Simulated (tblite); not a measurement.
Run report: GeHO$_{2}$F$_{2}$, geometry relaxation (part 1 of 2)

GeHO$_{2}$F$_{2}$, multiplicity 2, computed with GFN2-xTB geometry optimisation, gas phase (tblite 0.8.0).

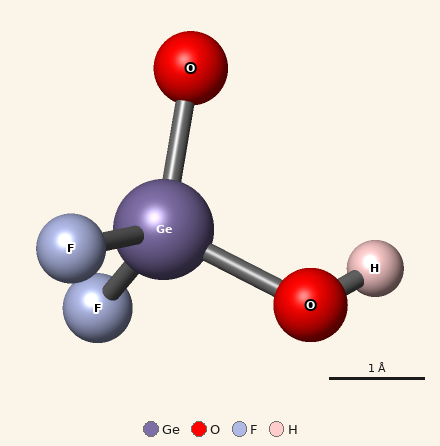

Fig. 1: The starting structure (ball-and-stick view, seen at a tilt). Sticks mark near contacts. Bond lengths as drawn: F–Ge 1.75 to 1.77 Å, Ge–O 1.77 Å and H–O 1.01 Å.

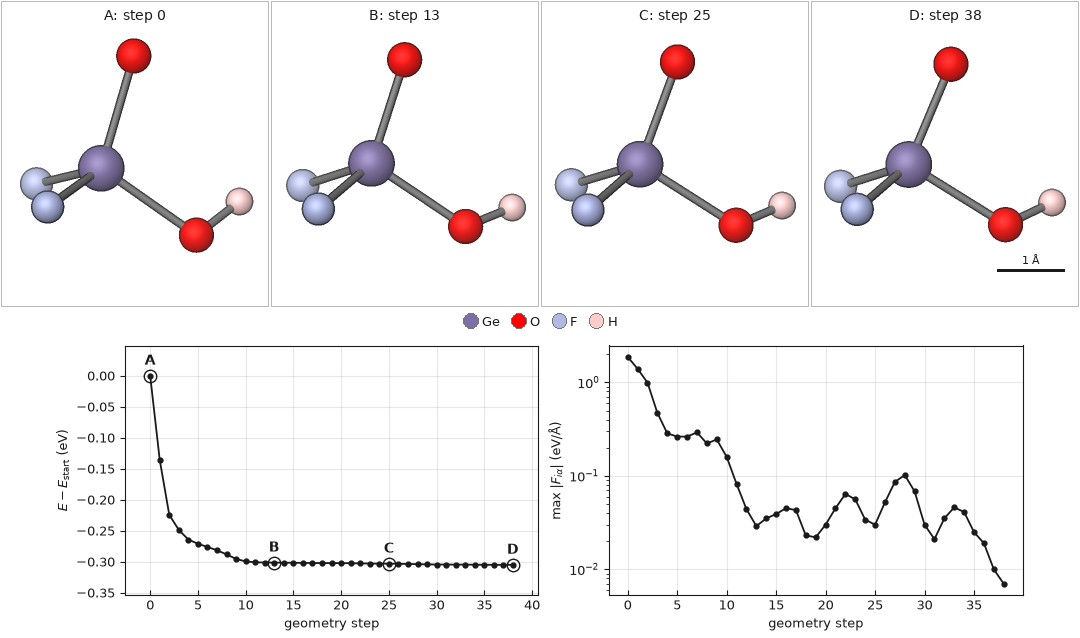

Fig. 2: Frames of the relaxation (ball-and-stick view, seen at a tilt) above the curves, on which the letters mark them (steps are counted from 0).

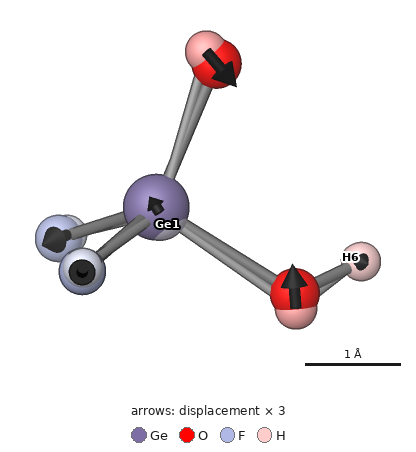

Fig. 3: Start (faint) and end (solid) with the displacements as black arrows, magnified 3 times (ball-and-stick view, seen at a tilt). The two geometries are laid on each other by the best rigid fit. The energy falls by 0.305 eV in 38 geometry steps. The largest force component goes from 1.9 to 0.007 eV/Å. The largest move after the best rigid fit is that of O5, 0.17 Å. By element the largest moves are O 0.17 Å, F 0.15 Å, Ge 0.07 Å, H 0.06 Å. Among the contacts that change: Ge1–O5 1.767 → 1.643 Å, Ge1–F3 1.766 → 1.684 Å, Ge1–F4 1.752 → 1.698 Å, O2–H6 1.011 → 0.962 Å. Among the angles that change: Ge1–O2–H6 107.9° → 119.7°, O2–Ge1–O5 109.3° → 99.4°, F4–Ge1–O5 109.9° → 117.5°. (Atoms are counted from 1 in the order of the input.)

The input and output of the run follow.

## Input
```
{"job": {"kind": "relax", "xc": "GFN2-xTB", "basis": "xTB"}, "charge": 0, "multiplicity": 2}
Ge    -0.401637    -0.054123    -0.045811
O      1.309390    -0.166184    -0.471787
F     -1.246374    -1.253041    -1.029291
F     -0.885359     1.584380    -0.434647
O     -0.590525    -0.340586     1.687728
H      1.845743     0.229171     0.288506
```

The first line tells a small driver script what to run in tblite; the rest is the geometry in Å.

Launched with:
```bash
OMP_NUM_THREADS=1 python <driver script> task.json out
```

## The program's output
```
step      E/eV     max force
  0    -544.85872    1.915
  1    -544.99436    1.423
  2    -545.08302    1.144
  3    -545.10740    0.491
  4    -545.12296    0.346
  5    -545.12961    0.351
  6    -545.13488    0.290
  7    -545.14014    0.299
  8    -545.14682    0.321
  9    -545.15418    0.308
 10    -545.15812    0.201
 11    -545.15947    0.113
 12    -545.15996    0.048
 13    -545.16008    0.036
 14    -545.16020    0.036
 15    -545.16035    0.045
 16    -545.16055    0.058
 17    -545.16071    0.045
 18    -545.16080    0.026
 19    -545.16084    0.028
 20    -545.16092    0.044
 21    -545.16106    0.068
 22    -545.16130    0.083
 23    -545.16157    0.066
 24    -545.16174    0.035
 25    -545.16185    0.033
 26    -545.16198    0.064
 27    -545.16223    0.098
 28    -545.16263    0.110
 29    -545.16299    0.069
 30    -545.16318    0.033
 31    -545.16325    0.031
 32    -545.16329    0.041
 33    -545.16337    0.048
 34    -545.16349    0.043
 35    -545.16360    0.030
 36    -545.16365    0.019
 37    -545.16366    0.011
 38    -545.16366    0.007
```

## Trajectory as extended XYZ (Å, eV, eV/Å), 39 frames, from step=0 to step=38
```
6
Properties=species:S:1:pos:R:3:forces:R:3 step=0 energy=-544.85872
Ge   -0.4016   -0.0541   -0.0458    0.0740  -0.5390   1.1680
O     1.3094   -0.1662   -0.4718    0.0240   0.7290   1.7400
F    -1.2464   -1.2530   -1.0293    0.3670   0.6950   0.3910
F    -0.8854    1.5844   -0.4346   -0.0130  -0.4870   0.0040
O    -0.5905   -0.3406    1.6877    0.2260   0.2960  -1.8780
H     1.8457    0.2292    0.2885   -0.6790  -0.6940  -1.4250
6
Properties=species:S:1:pos:R:3:forces:R:3 step=1 energy=-544.99436
Ge   -0.4006   -0.0618   -0.0291    0.0650  -0.3590   0.7950
O     1.3097   -0.1558   -0.4469   -0.7780   0.0470   0.4250
F    -1.2411   -1.2431   -1.0237    0.3580   0.6380   0.3470
F    -0.8855    1.5774   -0.4346   -0.0080  -0.4910   0.0000
O    -0.5873   -0.3364    1.6609    0.1710   0.2100  -1.3970
H     1.8360    0.2193    0.2682    0.1930  -0.0440  -0.1690
6
Properties=species:S:1:pos:R:3:forces:R:3 step=2 energy=-545.08302
Ge   -0.3984   -0.0749   -0.0003   -0.0080  -0.0050  -0.3730
O     1.2900   -0.1493   -0.4235   -0.9950  -0.3730  -0.4240
F    -1.2293   -1.2217   -1.0120    0.2800   0.4890   0.2210
F    -0.8858    1.5613   -0.4346   -0.0210  -0.4280  -0.0180
O    -0.5813   -0.3288    1.6115    0.0090  -0.0210   0.0360
H     1.8361    0.2131    0.2535    0.7360   0.3360   0.5580
6
Properties=species:S:1:pos:R:3:forces:R:3 step=3 energy=-545.10740
Ge   -0.3981   -0.0776   -0.0002   -0.1060   0.0850  -0.4710
O     1.2745   -0.1517   -0.4219   -0.3080  -0.0960   0.0560
F    -1.2232   -1.2109   -1.0067    0.2040   0.3870   0.1270
F    -0.8862    1.5524   -0.4348   -0.0430  -0.3600  -0.0350
O    -0.5800   -0.3277    1.6028   -0.0160  -0.0600   0.3070
H     1.8443    0.2151    0.2555    0.2700   0.0430   0.0160
6
Properties=species:S:1:pos:R:3:forces:R:3 step=4 energy=-545.12296
Ge   -0.4003   -0.0779   -0.0083   -0.1770   0.1390  -0.1210
O     1.2607   -0.1535   -0.4167    0.1920   0.0440   0.2850
F    -1.2152   -1.1959   -1.0007    0.0800   0.2180  -0.0280
F    -0.8874    1.5393   -0.4357   -0.0800  -0.2420  -0.0680
O    -0.5794   -0.3279    1.6020    0.0100  -0.0420   0.2010
H     1.8528    0.2157    0.2542   -0.0250  -0.1180  -0.2690
6
Properties=species:S:1:pos:R:3:forces:R:3 step=5 energy=-545.12961
Ge   -0.4043   -0.0763   -0.0122   -0.1320   0.1660   0.1040
O     1.2549   -0.1544   -0.4099    0.2630   0.0170   0.2310
F    -1.2093   -1.1838   -0.9978   -0.0150   0.0810  -0.1470
F    -0.8894    1.5278   -0.4374   -0.1130  -0.1250  -0.0990
O    -0.5785   -0.3283    1.6021    0.0300  -0.0360   0.1450
H     1.8579    0.2146    0.2499   -0.0330  -0.1030  -0.2330
6
Properties=species:S:1:pos:R:3:forces:R:3 step=6 energy=-545.13488
Ge   -0.4093   -0.0717   -0.0131   -0.0310   0.1170   0.2630
O     1.2538   -0.1560   -0.4029    0.1250  -0.0580   0.1030
F    -1.2055   -1.1738   -0.9988   -0.0650   0.0020  -0.2050
F    -0.8931    1.5175   -0.4406   -0.1430  -0.0030  -0.1290
O    -0.5773   -0.3294    1.6053    0.0510  -0.0270   0.0600
H     1.8627    0.2130    0.2447    0.0640  -0.0300  -0.0930
6
Properties=species:S:1:pos:R:3:forces:R:3 step=7 energy=-545.14014
Ge   -0.4145   -0.0652   -0.0091    0.0640   0.0090   0.2920
O     1.2541   -0.1591   -0.3948   -0.0660  -0.1320  -0.0270
F    -1.2031   -1.1640   -1.0037   -0.0680  -0.0170  -0.1940
F    -0.8996    1.5075   -0.4463   -0.1650   0.1160  -0.1500
O    -0.5751   -0.3310    1.6098    0.0610  -0.0250   0.0230
H     1.8694    0.2114    0.2387    0.1750   0.0490   0.0560
6
Properties=species:S:1:pos:R:3:forces:R:3 step=8 energy=-545.14682
Ge   -0.4202   -0.0568    0.0005    0.1350  -0.1340   0.2190
O     1.2539   -0.1654   -0.3838   -0.2080  -0.1630  -0.0960
F    -1.2008   -1.1509   -1.0136   -0.0360   0.0040  -0.1260
F    -0.9115    1.4967   -0.4568   -0.1730   0.2220  -0.1550
O    -0.5712   -0.3338    1.6174    0.0600  -0.0230   0.0120
H     1.8812    0.2098    0.2311    0.2220   0.0950   0.1440
6
Properties=species:S:1:pos:R:3:forces:R:3 step=9 energy=-545.15418
Ge   -0.4255   -0.0490    0.0155    0.1510  -0.2180   0.0510
O     1.2518   -0.1753   -0.3696   -0.2030  -0.1170  -0.0600
F    -1.1984   -1.1339   -1.0281    0.0120   0.0400  -0.0190
F    -0.9297    1.4873   -0.4730   -0.1450   0.2450  -0.1180
O    -0.5653   -0.3379    1.6280    0.0460  -0.0190   0.0310
H     1.8984    0.2084    0.2219    0.1390   0.0690   0.1160
6
Properties=species:S:1:pos:R:3:forces:R:3 step=10 energy=-545.15812
Ge   -0.4266   -0.0473    0.0259    0.0940  -0.1600  -0.0770
O     1.2492   -0.1828   -0.3601   -0.0800  -0.0420   0.0120
F    -1.1969   -1.1225   -1.0381    0.0390   0.0570   0.0460
F    -0.9441    1.4855   -0.4855   -0.0880   0.1480  -0.0530
O    -0.5607   -0.3409    1.6360    0.0280  -0.0110   0.0400
H     1.9104    0.2078    0.2164    0.0070   0.0080   0.0320
6
Properties=species:S:1:pos:R:3:forces:R:3 step=11 energy=-545.15947
Ge   -0.4251   -0.0497    0.0277    0.0330  -0.0700  -0.0820
O     1.2479   -0.1853   -0.3574    0.0030  -0.0140   0.0320
F    -1.1962   -1.1193   -1.0401    0.0350   0.0480   0.0460
F    -0.9494    1.4882   -0.4896   -0.0490   0.0550  -0.0110
O    -0.5590   -0.3419    1.6386    0.0210   0.0000   0.0180
H     1.9130    0.2076    0.2154   -0.0440  -0.0180  -0.0040
6
Properties=species:S:1:pos:R:3:forces:R:3 step=12 energy=-545.15996
Ge   -0.4236   -0.0523    0.0264   -0.0020   0.0000  -0.0400
O     1.2473   -0.1861   -0.3568    0.0360  -0.0140   0.0220
F    -1.1954   -1.1181   -1.0391    0.0180   0.0240   0.0200
F    -0.9512    1.4907   -0.4904   -0.0270   0.0000   0.0090
O    -0.5582   -0.3419    1.6390    0.0200   0.0070  -0.0050
H     1.9124    0.2074    0.2157   -0.0440  -0.0170  -0.0050
6
Properties=species:S:1:pos:R:3:forces:R:3 step=13 energy=-545.16008
Ge   -0.4232   -0.0530    0.0254   -0.0050   0.0240  -0.0130
O     1.2474   -0.1867   -0.3564    0.0290  -0.0220   0.0070
F    -1.1948   -1.1173   -1.0385    0.0060   0.0070   0.0030
F    -0.9521    1.4912   -0.4904   -0.0210  -0.0110   0.0130
O    -0.5577   -0.3418    1.6387    0.0200   0.0100  -0.0160
H     1.9117    0.2071    0.2159   -0.0290  -0.0080   0.0070
6
Properties=species:S:1:pos:R:3:forces:R:3 step=14 energy=-545.16020
Ge   -0.4231   -0.0530    0.0245   -0.0010   0.0350   0.0080
O     1.2478   -0.1878   -0.3558    0.0080  -0.0290  -0.0090
F    -1.1941   -1.1161   -1.0381   -0.0040  -0.0080  -0.0120
F    -0.9536    1.4912   -0.4905   -0.0170  -0.0130   0.0130
O    -0.5567   -0.3415    1.6384    0.0220   0.0130  -0.0220
H     1.9110    0.2068    0.2161   -0.0080   0.0030   0.0230
6
Properties=species:S:1:pos:R:3:forces:R:3 step=15 energy=-545.16035
Ge   -0.4230   -0.0521    0.0236    0.0060   0.0370   0.0230
O     1.2485   -0.1902   -0.3548   -0.0190  -0.0340  -0.0230
F    -1.1932   -1.1143   -1.0381   -0.0140  -0.0220  -0.0250
F    -0.9564    1.4908   -0.4906   -0.0110  -0.0090   0.0120
O    -0.5548   -0.3409    1.6379    0.0230   0.0140  -0.0250
H     1.9101    0.2064    0.2167    0.0150   0.0140   0.0390
6
Properties=species:S:1:pos:R:3:forces:R:3 step=16 energy=-545.16055
Ge   -0.4227   -0.0502    0.0225    0.0100   0.0250   0.0250
O     1.2497   -0.1938   -0.3537   -0.0420  -0.0270  -0.0270
F    -1.1923   -1.1126   -1.0386   -0.0190  -0.0290  -0.0310
F    -0.9604    1.4903   -0.4904   -0.0040  -0.0010   0.0080
O    -0.5517   -0.3399    1.6368    0.0240   0.0140  -0.0210
H     1.9086    0.2059    0.2181    0.0310   0.0200   0.0450
6
Properties=species:S:1:pos:R:3:forces:R:3 step=17 energy=-545.16071
Ge   -0.4222   -0.0482    0.0214    0.0040   0.0040   0.0120
O     1.2508   -0.1974   -0.3532   -0.0430  -0.0080  -0.0140
F    -1.1919   -1.1120   -1.0393   -0.0160  -0.0230  -0.0260
F    -0.9640    1.4903   -0.4897    0.0030   0.0050   0.0030
O    -0.5484   -0.3387    1.6355    0.0240   0.0110  -0.0090
H     1.9070    0.2056    0.2200    0.0280   0.0120   0.0340
```

Run time: the GFN2-xTB geometry optimisation behind this (6 atoms in its input) took 0.35 s of wall time on one thread of Arm Neoverse V2. The host was shared with other jobs.
